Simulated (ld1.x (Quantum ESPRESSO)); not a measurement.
# Fe: pseudopotential generation

Iron (Fe, Z = 26), core [Ar], reference valence 3d5 4s0 4p0 (an ion of charge +3), valence charge 8. Computed at this level: TM potential, PBE, scalar-relativistic, made with ld1.x (Quantum ESPRESSO) 7.5.

The input:
```
 &input
   title='Fe', zed=26., rel=1, dft='PBE', iswitch=3,
   config='[Ar] 3d5 4s0 4p0',
   nld=3, rlderiv=3.90, eminld=-5.0, emaxld=5.0, deld=0.02
 /
 &inputp
   pseudotype=2, tm=.true., lloc=0,
   nlcc=.false.,
   file_pseudopw='Fe.UPF', file_wfcaegen='ae.wfc', file_wfcncgen='nc.wfc', file_beta='beta', file_chi='chi'
 /
3
4P  2  1   0.00   0.00  3.60  3.60  0.0
3D  3  2   5.00   0.00  1.30  1.30  0.0
4S  1  0   0.00   0.00  1.65  1.65  0.0
 &test
   configts(1)='3d5 4s0 4p0'
 /
```

Input of the test run:
```
 &input
   title='Fe', zed=26., rel=1, dft='PBE', iswitch=2,
   config='[Ar] 3d5 4s0 4p0'
 /
 &test
   file_pseudo='Fe.UPF', nconf=8,
   configts(1)='3d5 4s0 4p0',
   configts(2)='3d6 4s2 4p0',
   configts(3)='3d6 4s1 4p0',
   configts(4)='3d6 4s0 4p0',
   configts(5)='3d6 4s1.5 4p0',
   configts(6)='3d6 4s0 4p2',
   configts(7)='3d6 4s0 4p1',
   configts(8)='3d4 4s0 4p0'
 /
```

Hardware: 1 CPU thread, shared host.

Command:
```bash
ld1.x < Fe.in > Fe.out
```

Output:
```
     Program LD1 v.7.5
     --------------------------- All-electron run ----------------------------

     Fe
     scalar relativistic calculation

     atomic number is 26.00
     dft =PBE   lsd =0 sic =0 latt =0  beta=0.20 tr2=1.0E-14
     Exchange-correlation= PBE
                           (   1   4   3   4   0   0   0)
     mesh =1191 r(mesh) = 101.18024 a.u. xmin = -7.00 dx = 0.01250
     1 Ry =  13.60569312 eV, c = 137.03599908

     n l     nl                  e(Ry)          e(Ha)          e(eV)
     1 0     1S 1( 2.00)      -517.2080      -258.6040     -7036.9729
     2 0     2S 1( 2.00)       -63.0568       -31.5284      -857.9313
     2 1     2P 1( 6.00)       -54.1422       -27.0711      -736.6424
     3 0     3S 1( 2.00)        -9.6407        -4.8204      -131.1689
     3 1     3P 1( 6.00)        -7.1265        -3.5633       -96.9612
     3 2     3D 1( 5.00)        -3.1763        -1.5881       -43.2154
     4 0     4S 1( 0.00)        -2.3005        -1.1503       -31.3004
     4 1     4P 1( 0.00)        -1.7738        -0.8869       -24.1339

     final scf error:  1.7E-15 reached in  24 iterations

     Etot =   -2540.554477 Ry,   -1270.277238 Ha,  -34566.004573 eV

     Ekin =    2571.114137 Ry,    1285.557068 Ha,   34981.789929 eV
     Encl =   -6012.235027 Ry,   -3006.117514 Ha,  -81800.624767 eV
     Eh   =    1009.696528 Ry,     504.848264 Ha,   13737.621110 eV
     Exc  =    -109.130114 Ry,     -54.565057 Ha,   -1484.790845 eV

     normalization and overlap integrals

     s(1S/1S) =  1.000000  <r> =   0.0585  <r2> =    0.0046  r(max) =   0.0385
     s(2S/2S) =  1.000000  <r> =   0.2669  <r2> =    0.0841  r(max) =   0.2213
     s(2P/2P) =  1.000000  <r> =   0.2355  <r2> =    0.0682  r(max) =   0.1790
     s(3S/3S) =  1.000000  <r> =   0.8042  <r2> =    0.7452  r(max) =   0.6990
     s(3P/3P) =  1.000000  <r> =   0.8449  <r2> =    0.8384  r(max) =   0.7078
     s(3D/3D) =  1.000000  <r> =   0.9894  <r2> =    1.2328  r(max) =   0.6990
     s(4S/4S) =  1.000000  <r> =   2.2604  <r2> =    5.7561  r(max) =   2.0226
     s(4P/4P) =  1.000000  <r> =   2.5839  <r2> =    7.5474  r(max) =   2.2920

     ------------------------ End of All-electron run ------------------------

     --------------------- Generating NC pseudopotential ---------------------

      Generating local pot.: lloc=0, matching radius rcloc =   1.6500

      Wfc   4P  rcut= 3.640  Using Troullier-Martins method

      Wfc   3D  rcut= 1.306  Using Troullier-Martins method

     ------------------- End of pseudopotential generation -------------------

     --------------------------- All-electron run ----------------------------

     Fe
     scalar relativistic calculation

     atomic number is 26.00
     dft =PBE   lsd =0 sic =0 latt =0  beta=0.20 tr2=1.0E-14
     Exchange-correlation= PBE
                           (   1   4   3   4   0   0   0)
     mesh =1191 r(mesh) = 101.18024 a.u. xmin = -7.00 dx = 0.01250
     1 Ry =  13.60569312 eV, c = 137.03599908

     n l     nl                  e(Ry)          e(Ha)          e(eV)
     1 0     1S 1( 2.00)      -517.2080      -258.6040     -7036.9729
     2 0     2S 1( 2.00)       -63.0568       -31.5284      -857.9313
     2 1     2P 1( 6.00)       -54.1422       -27.0711      -736.6424
     3 0     3S 1( 2.00)        -9.6407        -4.8204      -131.1689
     3 1     3P 1( 6.00)        -7.1265        -3.5633       -96.9612
     3 2     3D 1( 5.00)        -3.1763        -1.5881       -43.2154
     4 0     4S 1( 0.00)        -2.3005        -1.1503       -31.3004
     4 1     4P 1( 0.00)        -1.7738        -0.8869       -24.1339

     final scf error:  1.7E-15 reached in  24 iterations

     Etot =   -2540.554477 Ry,   -1270.277238 Ha,  -34566.004573 eV

     Ekin =    2571.114137 Ry,    1285.557068 Ha,   34981.789929 eV
     Encl =   -6012.235027 Ry,   -3006.117514 Ha,  -81800.624767 eV
     Eh   =    1009.696528 Ry,     504.848264 Ha,   13737.621110 eV
     Exc  =    -109.130114 Ry,     -54.565057 Ha,   -1484.790845 eV

     normalization and overlap integrals

     s(1S/1S) =  1.000000  <r> =   0.0585  <r2> =    0.0046  r(max) =   0.0385
     s(2S/2S) =  1.000000  <r> =   0.2669  <r2> =    0.0841  r(max) =   0.2213
     s(2P/2P) =  1.000000  <r> =   0.2355  <r2> =    0.0682  r(max) =   0.1790
     s(3S/3S) =  1.000000  <r> =   0.8042  <r2> =    0.7452  r(max) =   0.6990
     s(3P/3P) =  1.000000  <r> =   0.8449  <r2> =    0.8384  r(max) =   0.7078
     s(3D/3D) =  1.000000  <r> =   0.9894  <r2> =    1.2328  r(max) =   0.6990
     s(4S/4S) =  1.000000  <r> =   2.2604  <r2> =    5.7561  r(max) =   2.0226
     s(4P/4P) =  1.000000  <r> =   2.5839  <r2> =    7.5474  r(max) =   2.2920

     ------------------------ End of All-electron run ------------------------

     Computing logarithmic derivative in   3.89882
     Computing logarithmic derivative in   3.89882
     Computing the partial wave expansion
       no projector for channel:   0
     R is outside the sphere for l=    1 j= 0.00
     R is outside the sphere for l=    2 j= 0.00

     ---------------------- Testing the pseudopotential ----------------------

     Fe
     scalar relativistic calculation

     atomic number is 26.00   valence charge is  8.00
     dft =PBE   lsd =0 sic =0 latt =0  beta=0.20 tr2=1.0E-14
     mesh =1191 r(mesh) = 101.18024 xmin = -7.00 dx = 0.01250

     n l     nl             e AE (Ry)        e PS (Ry)    De AE-PS (Ry)
     3 2     3D   1( 5.00)       -3.17627       -3.17628        0.00001
     1 0     4S   1( 0.00)       -2.30054       -2.30054       -0.00000
     2 1     4P   1( 0.00)       -1.77381       -1.77381        0.00000

     eps = 2.6E-17  iter =  4

     Etot =   -2540.554477 Ry,   -1270.277238 Ha,  -34566.004573 eV
     Etotps =   -36.848723 Ry,     -18.424361 Ha,    -501.352414 eV

     Ekin =      67.775231 Ry,      33.887616 Ha,     922.129001 eV
     Encl =     -47.085543 Ry,     -23.542772 Ha,    -640.631452 eV
     Ehrt =      22.773837 Ry,      11.386919 Ha,     309.853844 eV
     Ecxc =      -6.251596 Ry,      -3.125798 Ha,     -85.057293 eV
     Epseu=     -74.060653 Ry,     -37.030326 Ha,   -1007.646513 eV

     ---------------------- End of pseudopotential test ----------------------
```

Output of the test run (extracts):
```
     ---------------------- Testing the pseudopotential ----------------------

     Fe
     scalar relativistic calculation

     atomic number is 26.00   valence charge is  8.00
     dft =PBE   lsd =0 sic =0 latt =0  beta=0.20 tr2=1.0E-14
     mesh =1191 r(mesh) = 101.18024 xmin = -7.00 dx = 0.01250

     n l     nl             e AE (Ry)        e PS (Ry)    De AE-PS (Ry)
     3 2     3D   1( 5.00)       -3.17627       -3.17628        0.00001
     1 0     4S   1( 0.00)       -2.30054       -2.30054       -0.00000
     2 1     4P   1( 0.00)       -1.77381       -1.77381        0.00000

     eps = 3.2E-16  iter =  5

     Etot =   -2540.554477 Ry,   -1270.277238 Ha,  -34566.004573 eV
     Etotps =   -36.848723 Ry,     -18.424361 Ha,    -501.352415 eV

     Ekin =      67.775232 Ry,      33.887616 Ha,     922.129001 eV
     Encl =     -47.085543 Ry,     -23.542772 Ha,    -640.631452 eV
     Ehrt =      22.773837 Ry,      11.386919 Ha,     309.853844 eV
     Ecxc =      -6.251596 Ry,      -3.125798 Ha,     -85.057293 eV
     Epseu=     -74.060653 Ry,     -37.030326 Ha,   -1007.646515 eV

     ---------------------- End of pseudopotential test ----------------------

     ---------------------- Testing the pseudopotential ----------------------

     Fe
     scalar relativistic calculation

     atomic number is 26.00   valence charge is  8.00
     dft =PBE   lsd =0 sic =0 latt =0  beta=0.20 tr2=1.0E-14
     mesh =1191 r(mesh) = 101.18024 xmin = -7.00 dx = 0.01250

     n l     nl             e AE (Ry)        e PS (Ry)    De AE-PS (Ry)
     3 2     3D   1( 6.00)       -0.55159       -0.51730       -0.03429  !
     1 0     4S   1( 2.00)       -0.38894       -0.40787        0.01893  !
     2 1     4P   1( 0.00)       -0.09741       -0.09800        0.00059

     eps = 9.9E-15  iter = 28

     Etot =   -2544.902313 Ry,   -1272.451157 Ha,  -34625.159902 eV
     Etotps =   -41.212684 Ry,     -20.606342 Ha,    -560.727138 eV
     dEtot_ae =      -4.347837 Ry
     dEtot_ps =      -4.363962 Ry,   Delta E=       0.016125 Ry

     Ekin =      72.659031 Ry,      36.329516 Ha,     988.576480 eV
     Encl =     -66.754207 Ry,     -33.377103 Ha,    -908.237255 eV
     Ehrt =      39.657039 Ry,      19.828519 Ha,     539.561500 eV
     Ecxc =      -8.080699 Ry,      -4.040350 Ha,    -109.943515 eV
     Epseu=     -78.693848 Ry,     -39.346924 Ha,   -1070.684348 eV

     ---------------------- End of pseudopotential test ----------------------

     ---------------------- Testing the pseudopotential ----------------------

     Fe
     scalar relativistic calculation

     atomic number is 26.00   valence charge is  8.00
     dft =PBE   lsd =0 sic =0 latt =0  beta=0.20 tr2=1.0E-14
     mesh =1191 r(mesh) = 101.18024 xmin = -7.00 dx = 0.01250

     n l     nl             e AE (Ry)        e PS (Ry)    De AE-PS (Ry)
     3 2     3D   1( 6.00)       -1.17273       -1.13647       -0.03626  !
     1 0     4S   1( 1.00)       -0.90612       -0.93159        0.02547  !
     2 1     4P   1( 0.00)       -0.53939       -0.54800        0.00861  !

     eps = 4.6E-15  iter = 23

     Etot =   -2544.260749 Ry,   -1272.130374 Ha,  -34616.430970 eV
     Etotps =   -40.548055 Ry,     -20.274028 Ha,    -551.684399 eV
     dEtot_ae =      -3.706272 Ry
     dEtot_ps =      -3.699333 Ry,   Delta E=      -0.006939 Ry

     Ekin =      73.518497 Ry,      36.759248 Ha,    1000.270107 eV
     Encl =     -61.450259 Ry,     -30.725129 Ha,    -836.073363 eV
     Ehrt =      35.046166 Ry,      17.523083 Ha,     476.827385 eV
     Ecxc =      -7.716067 Ry,      -3.858034 Ha,    -104.982444 eV
     Epseu=     -79.946393 Ry,     -39.973196 Ha,   -1087.726084 eV

     ---------------------- End of pseudopotential test ----------------------

     ---------------------- Testing the pseudopotential ----------------------

     Fe
     scalar relativistic calculation

     atomic number is 26.00   valence charge is  8.00
     dft =PBE   lsd =0 sic =0 latt =0  beta=0.20 tr2=1.0E-14
     mesh =1191 r(mesh) = 101.18024 xmin = -7.00 dx = 0.01250

     n l     nl             e AE (Ry)        e PS (Ry)    De AE-PS (Ry)
     3 2     3D   1( 6.00)       -1.89018       -1.83904       -0.05114  !
     1 0     4S   1( 0.00)       -1.48462       -1.50115        0.01653  !
     2 1     4P   1( 0.00)       -1.05088       -1.05919        0.00831  !

     eps = 1.7E-15  iter = 10

     Etot =   -2543.069838 Ry,   -1271.534919 Ha,  -34600.227810 eV
     Etotps =   -39.334451 Ry,     -19.667226 Ha,    -535.172471 eV
     dEtot_ae =      -2.515362 Ry
     dEtot_ps =      -2.485728 Ry,   Delta E=      -0.029633 Ry

     Ekin =      74.614558 Ry,      37.307279 Ha,    1015.182780 eV
     Encl =     -55.398405 Ry,     -27.699203 Ha,    -753.733704 eV
     Ehrt =      30.439392 Ry,      15.219696 Ha,     414.149029 eV
     Ecxc =      -7.359142 Ry,      -3.679571 Ha,    -100.126234 eV
     Epseu=     -81.630853 Ry,     -40.815427 Ha,   -1110.644341 eV

     ---------------------- End of pseudopotential test ----------------------

     ---------------------- Testing the pseudopotential ----------------------

     Fe
     scalar relativistic calculation

     atomic number is 26.00   valence charge is  8.00
     dft =PBE   lsd =0 sic =0 latt =0  beta=0.20 tr2=1.0E-14
     mesh =1191 r(mesh) = 101.18024 xmin = -7.00 dx = 0.01250

     n l     nl             e AE (Ry)        e PS (Ry)    De AE-PS (Ry)
     3 2     3D   1( 6.00)       -0.84863       -0.81467       -0.03397  !
     1 0     4S   1( 1.50)       -0.63870       -0.66209        0.02339  !
     2 1     4P   1( 0.00)       -0.30701       -0.31203        0.00502  !

     eps = 7.7E-15  iter = 26

     Etot =   -2544.646255 Ry,   -1272.323128 Ha,  -34621.676053 eV
     Etotps =   -40.945942 Ry,     -20.472971 Ha,    -557.097926 eV
     dEtot_ae =      -4.091778 Ry
     dEtot_ps =      -4.097219 Ry,   Delta E=       0.005441 Ry

     Ekin =      73.057585 Ry,      36.528793 Ha,     993.999086 eV
     Encl =     -64.212397 Ry,     -32.106198 Ha,    -873.654162 eV
     Ehrt =      37.372037 Ry,      18.686018 Ha,     508.472466 eV
     Ecxc =      -7.901052 Ry,      -3.950526 Ha,    -107.499291 eV
     Epseu=     -79.262116 Ry,     -39.631058 Ha,   -1078.416024 eV

     ---------------------- End of pseudopotential test ----------------------

     ---------------------- Testing the pseudopotential ----------------------

     Fe
     scalar relativistic calculation

     atomic number is 26.00   valence charge is  8.00
     dft =PBE   lsd =0 sic =0 latt =0  beta=0.20 tr2=1.0E-14
     mesh =1191 r(mesh) = 101.18024 xmin = -7.00 dx = 0.01250

     n l     nl             e AE (Ry)        e PS (Ry)    De AE-PS (Ry)
     3 2     3D   1( 6.00)       -0.78198       -0.73459       -0.04739  !
     1 0     4S   1( 0.00)       -0.53031       -0.54644        0.01613  !
     2 1     4P   1( 2.00)       -0.20297       -0.20605        0.00307

     eps = 6.5E-15  iter = 23

     Etot =   -2544.280874 Ry,   -1272.140437 Ha,  -34616.704793 eV
     Etotps =   -40.558831 Ry,     -20.279416 Ha,    -551.831009 eV
     dEtot_ae =      -3.726397 Ry
     dEtot_ps =      -3.710108 Ry,   Delta E=      -0.016289 Ry

     Ekin =      73.984643 Ry,      36.992321 Ha,    1006.612343 eV
     Encl =     -64.567864 Ry,     -32.283932 Ha,    -878.490545 eV
     Ehrt =      38.048828 Ry,      19.024414 Ha,     517.680683 eV
     Ecxc =      -7.920344 Ry,      -3.960172 Ha,    -107.761775 eV
     Epseu=     -80.104094 Ry,     -40.052047 Ha,   -1089.871715 eV

     ---------------------- End of pseudopotential test ----------------------

     ---------------------- Testing the pseudopotential ----------------------

     Fe
     scalar relativistic calculation

     atomic number is 26.00   valence charge is  8.00
     dft =PBE   lsd =0 sic =0 latt =0  beta=0.20 tr2=1.0E-14
     mesh =1191 r(mesh) = 101.18024 xmin = -7.00 dx = 0.01250

     n l     nl             e AE (Ry)        e PS (Ry)    De AE-PS (Ry)
     3 2     3D   1( 6.00)       -1.27677       -1.23053       -0.04624  !
     1 0     4S   1( 0.00)       -0.97030       -0.99017        0.01987  !
     2 1     4P   1( 1.00)       -0.59405       -0.60145        0.00740  !

     eps = 6.7E-15  iter = 12

     Etot =   -2543.889275 Ry,   -1271.944637 Ha,  -34611.376809 eV
     Etotps =   -40.161825 Ry,     -20.080913 Ha,    -546.429472 eV
     dEtot_ae =      -3.334798 Ry
     dEtot_ps =      -3.313103 Ry,   Delta E=      -0.021695 Ry

     Ekin =      74.166809 Ry,      37.083404 Ha,    1009.090839 eV
     Encl =     -60.487124 Ry,     -30.243562 Ha,    -822.969246 eV
     Ehrt =      34.400100 Ry,      17.200050 Ha,     468.037206 eV
     Ecxc =      -7.644004 Ry,      -3.822002 Ha,    -104.001967 eV
     Epseu=     -80.597607 Ry,     -40.298803 Ha,   -1096.586304 eV

     ---------------------- End of pseudopotential test ----------------------

     ---------------------- Testing the pseudopotential ----------------------

     Fe
     scalar relativistic calculation

     atomic number is 26.00   valence charge is  8.00
     dft =PBE   lsd =0 sic =0 latt =0  beta=0.20 tr2=1.0E-14
     mesh =1191 r(mesh) = 101.18024 xmin = -7.00 dx = 0.01250

     n l     nl             e AE (Ry)        e PS (Ry)    De AE-PS (Ry)
     3 2     3D   1( 4.00)       -4.65799       -4.73631        0.07832  !
     1 0     4S   1( 0.00)       -3.21819       -3.22588        0.00768  !
     2 1     4P   1( 0.00)       -2.60769       -2.59273       -0.01496  !

     eps = 4.9E-15  iter =  8

     Etot =   -2536.652480 Ry,   -1268.326240 Ha,  -34512.915196 eV
     Etotps =   -32.907638 Ry,     -16.453819 Ha,    -447.731224 eV
     dEtot_ae =       3.901997 Ry
     dEtot_ps =       3.941085 Ry,   Delta E=      -0.039088 Ry

     Ekin =      58.000475 Ry,      29.000238 Ha,     789.136666 eV
     Encl =     -38.227303 Ry,     -19.113652 Ha,    -520.108957 eV
     Ehrt =      15.381302 Ry,       7.690651 Ha,     209.273272 eV
     Ecxc =      -4.947968 Ry,      -2.473984 Ha,     -67.320537 eV
     Epseu=     -63.114144 Ry,     -31.557072 Ha,    -858.711669 eV

     ---------------------- End of pseudopotential test ----------------------
```

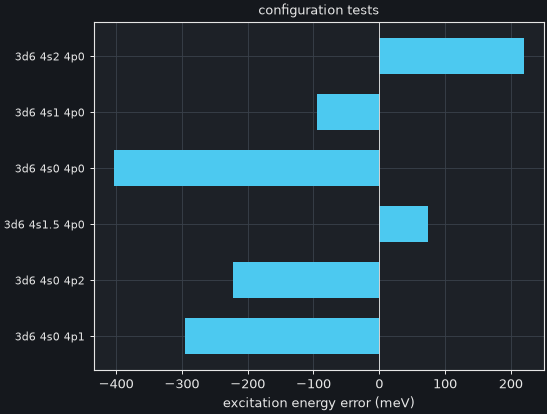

Figure 1. Errors, all-electron minus pseudo, of the energies of valence configurations relative to the unpolarised reference 3d5 4s0 4p0. Not all tests gave a result: 1 of 7 tests not solved.

- Worst configuration: 3d6 4s0 4p0 (charge +2): the error is -403 meV on an all-electron energy of -34.22 eV relative to the reference, or 1.2 %.
- Configurations within 10 meV and within 50 meV: 0 and 0 of 6.
- Errors in meV: 3d6 4s2 4p0: +219; 3d6 4s1 4p0: -94; 3d6 4s0 4p0: -403; 3d6 4s1.5 4p0: +74; 3d6 4s0 4p2: -222; 3d6 4s0 4p1: -295. The potential isn't sound: its ghost test gives ghost state below the valence levels: p at -173.9 eV.

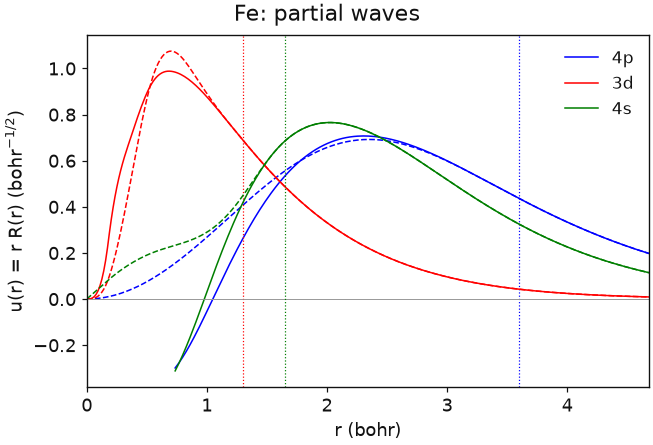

Figure 2. All-electron valence functions (solid) with their pseudo partners (dashed). Dotted lines mark the matching radii. The innermost oscillations of some all-electron curves aren't drawn. Pseudo-waves: 4p has no node; 3d has no node; 4s has no node.

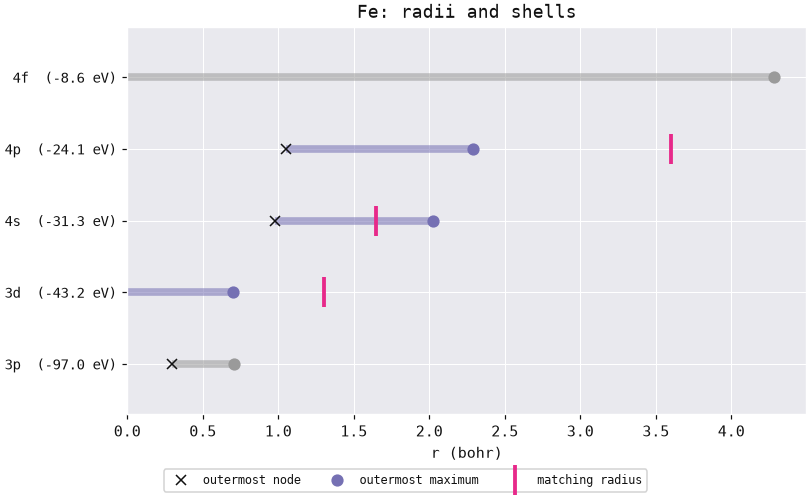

Figure 3. Outer shells of the all-electron reference atom: each bar runs from the outermost node (or the nucleus) to the outermost maximum of u(r); the tick is the radius chosen for the pseudo-wave. Shells without a tick have no pseudo-wave of their own. Levels, nodes and maxima are from ld1.x, scalar-relativistic.

- Radii against the shells: 3d: 1.30 bohr, outside the maximum; 4s: 1.65 bohr, between node and maximum; 4p: 3.60 bohr, outside the maximum.

Summary:

- outcome: generated, with a ghost state
- cutoffs needed: 140 Ry and 200 Ry (the cutoffs, on a coarse ladder, from which the occupation-weighted sum of valence levels, in a spherical-Bessel basis at the reference potential, stays within 10 and 1 mRy of its value at 400 Ry); ghost states and empty shells don't enter this sum
- ghost test: ghost state below the valence levels: p at -173.9 eV (spherical-Bessel basis up to 400 Ry, 20 bohr box)
- configuration tests: 1 of 7 tests not solved
- largest excitation error among the tests solved: -403 meV (all-electron minus pseudo) for 3d6 4s0 4p0
- range over which the phases arctan(r u′/u) at the test radius agree within 0.05 rad (a looser test near the poles than one of phase shifts): s: up to about -1.0 Ry; p: up to about -0.3 Ry; d: up to about -1.5 Ry
- wall time: 2 s

Notes:

The potential has a bound ghost state, so it can't be used as it stands. An excitation error of 403 meV in its own tests makes this a poorly transferable potential.
